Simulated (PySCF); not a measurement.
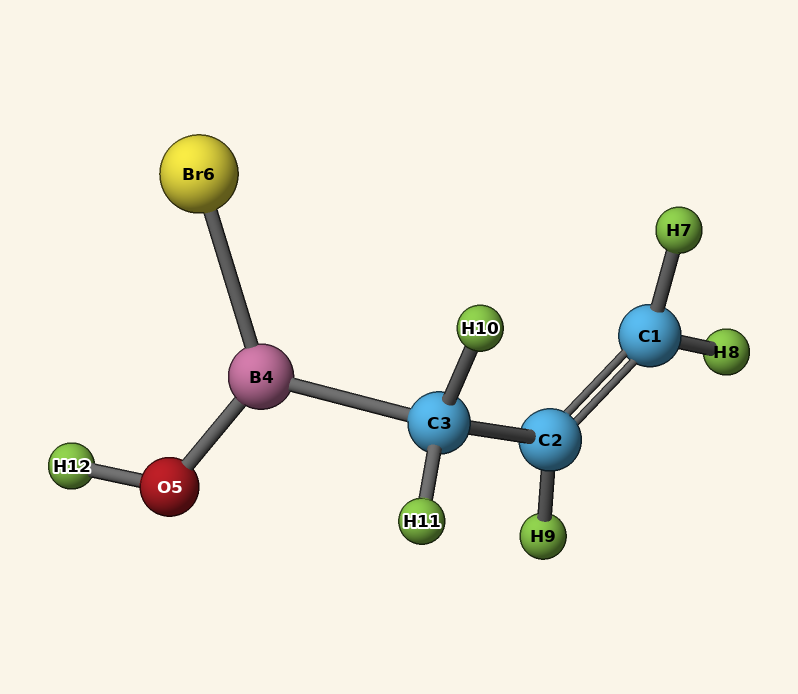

The questions are on isotropic NMR shieldings of the H atoms. Geometry: a frame of a GFN2-xTB molecular-dynamics simulation, not a minimum. Method: GIAO PBE0/pcSseg-1 NMR shielding, non-relativistic, gas phase (PySCF 2.14.0).

Which H atom is the most shielded (lowest chemical shift)?

Answer. H11 (30.19 ppm).

Which H atom is the least shielded (highest chemical shift)?

Answer. H12 (24.79 ppm).

How wide is the range of H shifts?

Answer. 5.40 ppm.

Give the isotropic NMR shieldings of the H atoms atom by atom.

```csv
atom,σ (ppm)
H7,26.22
H8,27.50
H9,26.12
H10,27.86
H11,30.19
H12,24.79
```

The PBE0/pcSseg-1 NMR shielding run behind this (12 atoms in its input) needed 40 s of wall time on one thread (processor not recorded).
